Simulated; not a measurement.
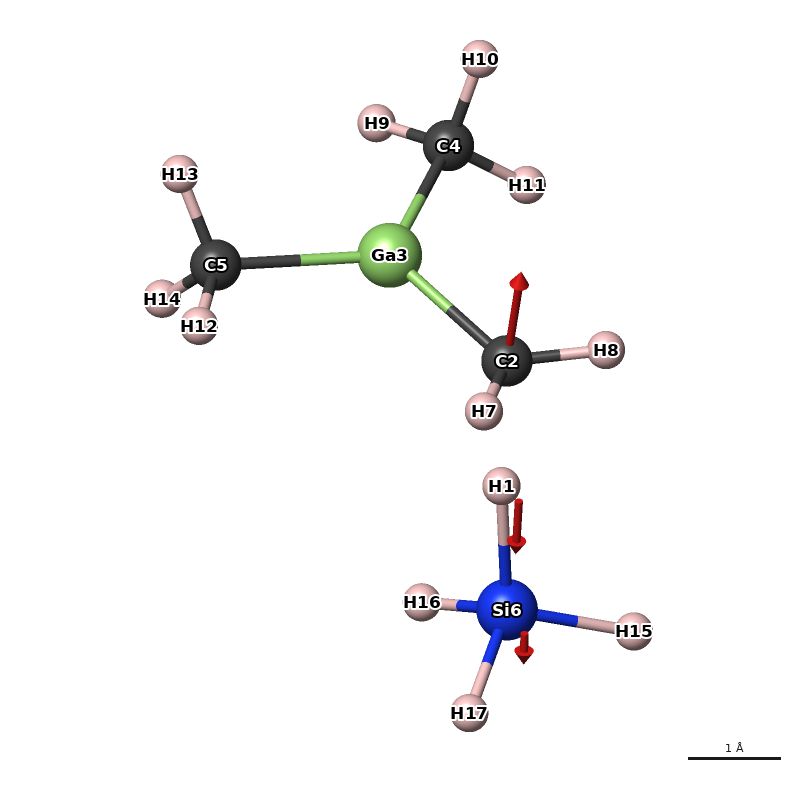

Arrows show the forces on the atoms, 4 Å of arrow for 1 eV/Å; forces under a tenth of the largest aren't drawn. Charge 0, doublet. Level of theory: PBE0-D4/def2-SVP.

On which atom is the force largest, and how large is it?

Answer. On C2: 0.26 eV/Å.

Timing: the PBE0-D4/def2-SVP run behind this (17 atoms in its input) took 3.7 min of wall time on one NVIDIA H100 GPU, with 4 threads of AMD EPYC 7R13. The host and GPU were shared, and the program was a development build.
